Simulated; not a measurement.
# Run report: CH$_{2}$NOSi, single-point calculation

System: CH$_{2}$NOSi, multiplicity 2.
Method: SVWN5/def2-SVP, UKS.

The geometry was optimised with PBE0/def2-SVP.

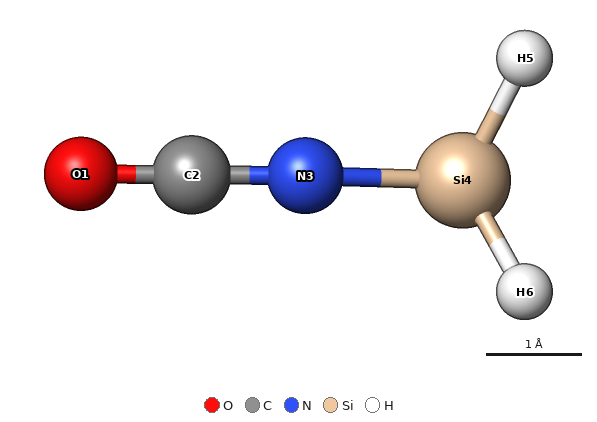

Fig. 1: The structure (ball-and-stick view, seen on its broad side; atoms are numbered from 1 in the order of the input). Bond lengths as drawn: C–N 1.20 Å, C–O 1.17 Å, H–Si 1.49 Å and N–Si 1.72 Å.

Input file
```yaml
crystal:
  periodic: [false, false, false]
  atoms:
    - symbol: O
      position_ang: [-0.571716, -2.938639, -0.537860]
    - symbol: C
      position_ang: [-0.312094, -1.834036, -0.262417]
    - symbol: N
      position_ang: [-0.036632, -0.705889, 0.037893]
    - symbol: Si
      position_ang: [0.208166, 0.989612, 0.177199]
    - symbol: H
      position_ang: [-0.481687, 1.482224, 1.407405]
    - symbol: H
      position_ang: [1.675363, 1.267828, 0.223180]
basis:
  gaussian:
    orbitals: def2-SVP
hamiltonian:
  xc: {name: SVWN5}
magnetization:
  spin_polarized: true
  initial_magnetization: 1
```

Hardware: 1 thread of Arm Neoverse V2, 128 GiB of memory available, shared host.

Launched with:
```bash
dft run input.yaml --threads 1 --pin off --max-ram 3480MiB --events-out events.jsonl --progress --plain --runs-dir runs
```

What the program printed
```
Functional definition: SVWN5
  name "SVWN5"
  exchange = slater_x
  correlation = vwn5_c
785 factors; their error is unknown
mean field evaluation 1: about -12403.6957 eV, gradient 4.0e1 eV
mean field evaluation 2: about -12379.5960 eV, gradient 7.8e1 eV
mean field evaluation 4: about -12409.6199 eV, gradient 1.2e1 eV
mean field evaluation 8: about -12410.1778 eV, gradient 1.6e-1 eV
mean field evaluation 16: about -12410.1303 eV, gradient 9.6e-5 eV
mean field -12410.13028481 eV, -456.0638760784 hartree, gradient 3.5e-5 eV, S^2 0.750926; 0 other end points of the search recorded, 0 dependent functions left out
reference -12410.13031033 eV, -456.0638770160 hartree; 19, 18 occupied and 51, 52 virtual orbitals, 785 factors
Total energy: -12410.13031033 eV, -456.0638770160 hartree
```

Results in brief

| quantity | value |
| --- | --- |
| outcome | converged |
| total energy | −456.063877 hartree |
| basis functions | 70 |
| ⟨S²⟩ | 0.751 |
| SCF solution under orbital rotations | stable |
| wall time | 1 s |
| peak memory | 0.1 GiB |
